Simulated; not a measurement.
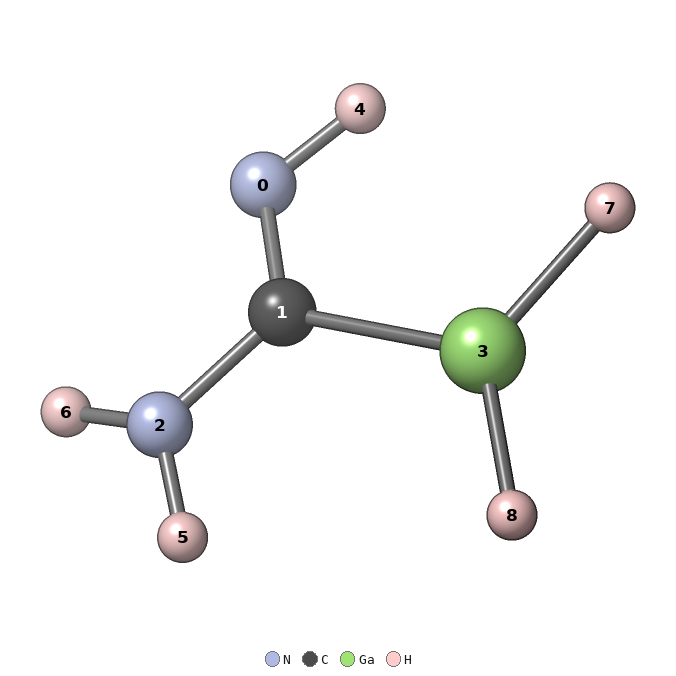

The structure as it stands in the input. Atoms are numbered from 0, in the order of the input.

Input file:

```yaml
crystal:
  periodic: [false, false, false]
  atoms:
    - {symbol: N, position_ang: [-0.235928, 0.505839, -1.598320]}
    - {symbol: C, position_ang: [0.147277, 0.250745, -0.403873]}
    - {symbol: N, position_ang: [1.293008, 0.827068, 0.065600]}
    - {symbol: Ga, position_ang: [-0.835516, -1.007111, 0.790513]}
    - {symbol: H, position_ang: [-1.068100, -0.023119, -1.839167]}
    - {symbol: H, position_ang: [1.474722, 0.850863, 1.051459]}
    - {symbol: H, position_ang: [1.707381, 1.555924, -0.497281]}
    - {symbol: H, position_ang: [-2.048735, -1.751252, 0.132980]}
    - {symbol: H, position_ang: [-0.434120, -1.208958, 2.298087]}
basis:
  gaussian: {orbitals: "6-31G*"}
hamiltonian: {xc: {name: PBE}}
md: {timestep: 1 fs, n_steps: 20, ensemble: nvt_nose_hoover, temperature: 700, initial_velocities: maxwell_boltzmann, seed: 397}
```

Command:

```sh
dft run in.yaml --threads 2 --pin off --events-out ev --progress --plain --max-ram 4352MiB
```

What the program printed (its end):

```
mean field -56454.78070273 eV, -2074.6749244007 hartree, gradient 2.4e-5 eV, S^2 0.000000; 1 other end points of the search recorded, 0 dependent functions left out
the calculation of the forces begins
reference -56454.78075068 eV, -2074.6749261626 hartree; 28, 28 occupied and 62, 62 virtual orbitals, 1139 factors
md step    20: t =    20.00 fs  T =   534.1 K  F+E_penalty+E_count = -56454.78070273 eV  E_kin = 0.483229 eV  conserved = -56454.30243532 eV  (31 SCF iters)
Total energy: -56454.78075068 eV, -2074.6749261626 hartree
Atom 0 at    -0.187894     0.489690    -1.667383 Å, force     1.050107     0.818318    -0.348924 eV/Å
Atom 1 at     0.084753     0.216824    -0.439645 Å, force     0.705702     0.430218     0.427497 eV/Å
Atom 2 at     1.193811     0.823585     0.156204 Å, force    -0.403818    -0.441205     0.489914 eV/Å
Atom 3 at    -0.820823    -0.993065     0.788957 Å, force     0.566578    -0.581583     1.058837 eV/Å
Atom 4 at    -1.009899     0.062476    -2.057850 Å, force    -0.810088    -0.556569     0.060680 eV/Å
Atom 5 at     1.529422     0.616561     1.114206 Å, force    -0.430571    -0.013934    -0.886056 eV/Å
Atom 6 at     1.739308     1.460401    -0.407672 Å, force     0.284476     0.304644    -0.265322 eV/Å
Atom 7 at    -2.310579    -1.359470     0.767759 Å, force    -0.642753    -0.149608    -0.163939 eV/Å
Atom 8 at     0.122530    -1.651101     1.964200 Å, force    -0.319633     0.189718    -0.372688 eV/Å
Dipole moment:     0.092631    -0.010897     0.279250 e Å
```

The calculation finished and met its thresholds.

Cost: the run behind this (9 atoms in its input) took 14 s (wall time) on 2 threads of AMD EPYC 9R45. The host was shared, and the program was a development build.
